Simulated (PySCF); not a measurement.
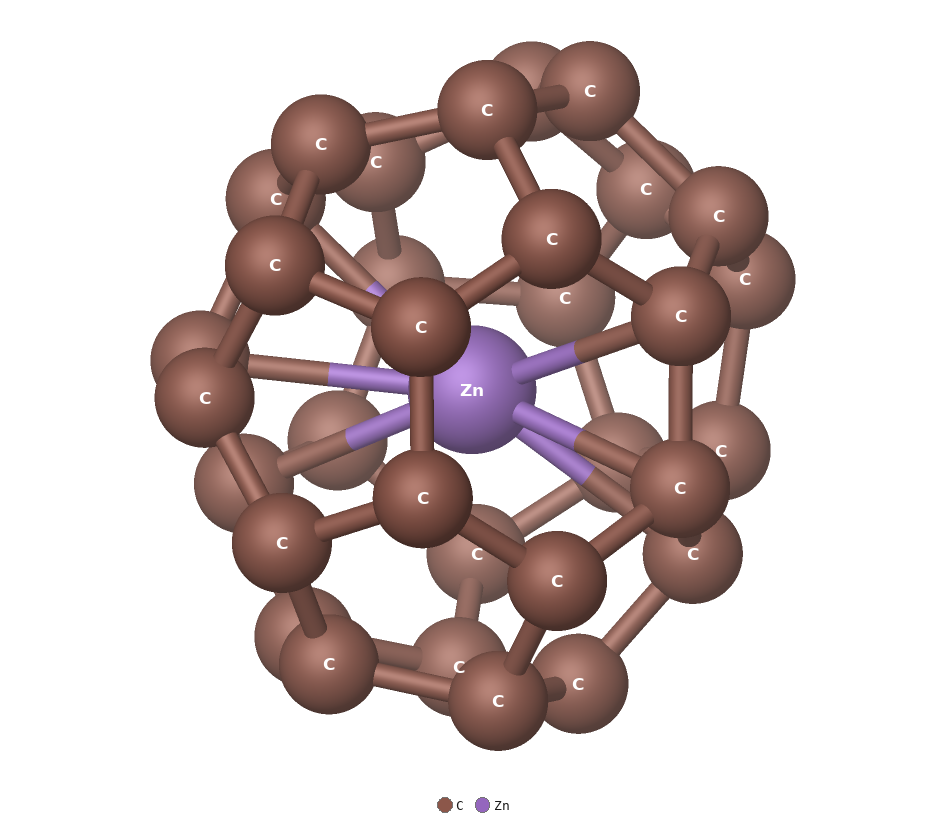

The geometry was computed by an optimisation with GFN2-xTB. No frequency run is at hand to confirm it as a minimum. Method: B3LYP/def2-SVP, gas phase (PySCF 2.14.0). Excitations: vertical, Tamm–Dancoff approximation.

What does the calculation give?

The species is C32Zn.
- dipole moment: 0.90 D
- HOMO energy (Kohn–Sham orbital): −5.48 eV
- LUMO energy (Kohn–Sham orbital): −4.01 eV
- HOMO–LUMO gap: 1.47 eV
- mean static polarisability: 264.5 bohr³
- lowest vertical singlet excitation: 0.80 eV
- its oscillator strength: 0.000

The geometry is semi-empirical. Around Zn such bond lengths and angles can be off by a tenth of an ångström or more and by several degrees, and values that hang on the shape move with them.

The PySCF run behind this (33 atoms in its input) took 1.8 min (wall time) on 2 threads of Arm Neoverse V1, with a peak memory of 1.7 GiB. The host was shared with other jobs.
